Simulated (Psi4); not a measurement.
# CH2BrI (bromoiodomethane) at M06-2X/def2-SVP (core potential)

Aim: the energy change on altering one bond length of CH2BrI (bromoiodomethane) at M06-2X/def2-SVP (core potential), from 2 runs. 

The results are computed with Psi4 1.11.

1 further run of the same task is left out (set aside as unsound or not needed).

**1. Starting point**

The species is CH2BrI (5 atoms), meant as a singlet with charge 0. SMILES: `BrCI`. The shape is that of a PBE0-D4/def2-TZVP optimisation.

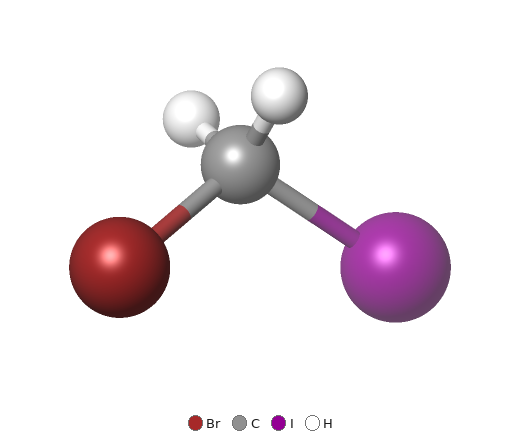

Viewed from a chosen angle; bromine red, carbon grey, iodine purple, hydrogen white.

**2. The energy at M06-2X/def2-SVP (core potential)**

Contents of ch2bri.xyz:

```xyz
5
CH2BrI
Br    -1.807600    -0.091200     0.355300
C      0.027600     0.081600    -0.181200
I      1.424400    -0.779400     1.170600
H      0.257900     1.138200    -0.252900
H      0.147500    -0.422800    -1.133000
```

Contents of run.py:

```python
import psi4

psi4.set_memory('1600 MB')
psi4.set_num_threads(1)
psi4.core.set_output_file('run.log', False)

with open('ch2bri.xyz') as f:
    atoms = ''.join(f.readlines()[2:])
mol = psi4.geometry('0 1\n' + atoms + 'symmetry c1\nno_reorient\nno_com')

psi4.set_options({
    'basis': 'def2-SVP',
    'puream': True,
    'e_convergence': 1e-09,
    'd_convergence': 1e-08,
    'scf_type': 'pk',
    'dft_radial_points': 99,
    'dft_spherical_points': 590,
})

energy_value, wavefunction = psi4.energy("m06-2x", molecule=mol, return_wfn=True)
psi4.oeprop(wavefunction, "WIBERG_LOWDIN_INDICES", "QUADRUPOLE", "MULLIKEN_CHARGES", title="M06-2X")
print(f'm06-2x energy: {energy_value:.10f} Eh')
```

On the command line:

```console
$ python run.py
```

run.log:

```text
[...]
    !!!  WARNING: ECP capability is in beta. Please check occupations closely.  !!!
[...]
  Running in c1 symmetry.
[...]
  Nuclear repulsion =  262.313269039870079
[...]
  Multiplicity = 1
[...]
  Nalpha       = 34
  Nbeta        = 34
[...]
    Number of basis functions: 82
[...]
   @RKS iter   1: -2910.44319960807752   -4.35698e+00   1.54156e-02 ADIIS/DIIS
[...]
   @RKS iter  12: -2910.75345889719165   -2.27374e-12   2.43992e-09 DIIS
[...]
    Orbital Energies [Eh]
    ---------------------
    Doubly Occupied:
       1A   -485.283856     2A    -63.316747     3A    -57.155061
       4A    -57.152430     5A    -57.152350     6A    -10.657067
       7A     -9.022885     8A     -7.109866     9A     -6.850562
      10A     -6.839221    11A     -6.838872    12A     -5.106814
      13A     -5.091944    14A     -5.091609    15A     -2.882691
      16A     -2.878940    17A     -2.878624    18A     -2.868687
      19A     -2.868685    20A     -2.075141    21A     -2.069919
      22A     -2.069626    23A     -2.057357    24A     -2.057355
      25A     -0.924967    26A     -0.815887    27A     -0.719613
      28A     -0.552785    29A     -0.487685    30A     -0.452986
      31A     -0.350647    32A     -0.348196    33A     -0.322057
      34A     -0.318877
[...]
  @RKS Final Energy: -2910.75345889719165
   => Energetics <=
    Nuclear Repulsion Energy =            262.3132690398700788
    One-Electron Energy =               -4675.9797890464324155
    Two-Electron Energy =                1559.6210527127336718
    DFT Exchange-Correlation Energy =     -56.7079916033626006
    Empirical Dispersion Energy =           0.0000000000000000
    VV10 Nonlocal Energy =                  0.0000000000000000
    Total Energy =                      -2910.7534588971916492
[...]
 Multipole Moments:
 ------------------------------------------------------------------------------------
     Multipole            Electronic (a.u.)      Nuclear  (a.u.)        Total (a.u.)
 ------------------------------------------------------------------------------------
 L = 1.  Multiply by 2.5417464519 to convert [e a0] to [Debye]
 Dipole X            :         51.4184499          -51.1832321            0.2352178
 Dipole Y            :         40.8020709          -40.5761994            0.2258715
 Dipole Z            :        -74.5591631           74.1290426           -0.4301204
 Magnitude           :                                                    0.5397675
 L = 2.  Multiply by 1.3450342976 to convert [e a0^2] to [Debye ang]
 Quadrupole XX       :       -628.8257728          589.8518645          -38.9739082
 Quadrupole XY       :         77.4669867          -77.6345318           -0.1675450
[...]
  Mulliken Charges: (a.u.)
   Center  Symbol    Alpha    Beta     Spin     Total
       1    BR    17.53949 17.53949  0.00000 -0.07899
       2     C     3.12697  3.12697  0.00000 -0.25393
       3     I    12.48105 12.48105  0.00000  0.03790
       4     H     0.42625  0.42625  0.00000  0.14750
       5     H     0.42624  0.42624  0.00000  0.14752
   Total alpha = 34.00000, Total beta = 34.00000, Total charge =  0.00000
  Wiberg Bond Indices using Orthogonal Lowdin Orbitals:
[...]
```

The script printed:

```text
m06-2x energy: -2910.7534588972 Eh
```

Wall time 17 s (1 thread of Intel Xeon Platinum 8488C (Sapphire Rapids), shared host); peak memory 0.93 GiB.

**3. The distorted shape**

Contents of calc.dat:

```
memory 1.6 GB

molecule {
  0 1
  Br
  C 1 R2
  I 2 R3 1 A3
  H 2 R4 1 A4 3 D4
  H 2 R5 1 A5 3 D5

  R2 = 1.919805
  R3 = 2.125967
  A3 = 114.45125
  R4 = 2.3843
  A4 = 108.02138
  D4 = -119.42952
  R5 = 1.083844
  A5 = 108.01528
  D5 = 119.42077
  symmetry c1
}

set basis def2-SVP
set puream true
set e_convergence 1e-09
set d_convergence 1e-08
set scf_type pk
set dft_radial_points 99
set dft_spherical_points 590

e_tot, wfn = energy('m06-2x', return_wfn=True)
```

On the command line:

```console
$ psi4 -i calc.dat -o calc.out -n 1
```

calc.out:

```text
[...]
    !!!  WARNING: ECP capability is in beta. Please check occupations closely.  !!!
[...]
  Running in c1 symmetry.
[...]
  Nuclear repulsion =  257.092481386717338
[...]
  Multiplicity = 1
[...]
  Nalpha       = 34
  Nbeta        = 34
[...]
    Number of basis functions: 82
[...]
   @RKS iter   1: -2910.12896690768730   -4.36895e+00   1.58974e-02 ADIIS/DIIS
[...]
   @RKS iter  13: -2910.57153978732049   -3.18323e-12   5.94151e-09 DIIS
[...]
    Orbital Energies [Eh]
    ---------------------
    Doubly Occupied:
       1A   -485.300081     2A    -63.332762     3A    -57.171013
       4A    -57.168544     5A    -57.168314     6A    -10.700148
       7A     -9.038914     8A     -7.122480     9A     -6.866261
      10A     -6.855578    11A     -6.854705    12A     -5.119358
      13A     -5.104727    14A     -5.104010    15A     -2.898432
      16A     -2.895026    17A     -2.894221    18A     -2.884856
      19A     -2.884838    20A     -2.087593    21A     -2.082504
      22A     -2.081960    23A     -2.069864    24A     -2.069857
      25A     -0.924912    26A     -0.821082    27A     -0.700411
      28A     -0.511234    29A     -0.460988    30A     -0.420617
      31A     -0.359331    32A     -0.342177    33A     -0.328408
      34A     -0.290102
[...]
  @RKS Final Energy: -2910.57153978732049
   => Energetics <=
    Nuclear Repulsion Energy =            257.0924813867173384
    One-Electron Energy =               -4664.7590919276208297
    Two-Electron Energy =                1553.7122954920118900
    DFT Exchange-Correlation Energy =     -56.6172247384292078
    Empirical Dispersion Energy =           0.0000000000000000
    VV10 Nonlocal Energy =                  0.0000000000000000
    Total Energy =                      -2910.5715397873204893
[...]
 Multipole Moments:
 ------------------------------------------------------------------------------------
     Multipole            Electronic (a.u.)      Nuclear  (a.u.)        Total (a.u.)
 ------------------------------------------------------------------------------------
 L = 1.  Multiply by 2.5417464519 to convert [e a0] to [Debye]
 Dipole X            :          1.7537697           -1.4007368            0.3530329
 Dipole Y            :        -54.2891149           54.2363690           -0.0527459
 Dipole Z            :         60.8399093          -60.7239810            0.1159284
 Magnitude           :                                                    0.3753049
[...]
```

Run time: 17 s. Hardware: 1 thread of Intel Xeon Platinum 8488C (Sapphire Rapids), shared host; peak memory 0.91 GiB.

**4. What came out**

Level: M06-2X/def2-SVP (core potential).

| quantity | value |
| --- | --- |
| first shape: total energy | -2910.75346 Eh |
| first shape: dipole moment | 1.37 D |
| first shape: HOMO energy | -8.68 eV |
| first shape: LUMO energy | -0.53 eV |
| first shape: HOMO–LUMO gap | 8.15 eV |
| distorted shape: total energy | -2910.57154 Eh |
| distorted shape: dipole moment | 0.95 D |
| distorted shape: HOMO energy | -7.89 eV |
| distorted shape: LUMO energy | -3.04 eV |
| distorted shape: HOMO–LUMO gap | 4.86 eV |
| energy change with the C2–H4 bond stretched from 1.084 to 2.384 Å | 4.950 eV |

What this shows: With the C2–H4 bond stretched from 1.084 to 2.384 Å the energy rises by 4.95 eV (114 kcal/mol). The first shape isn't relaxed at this level, so the change isn't measured from a minimum. A restricted reference can't describe the breaking bond well at this length. Mulliken charges (first shape) run from -0.25 on C2 to +0.15 on H5; they depend strongly on the basis.
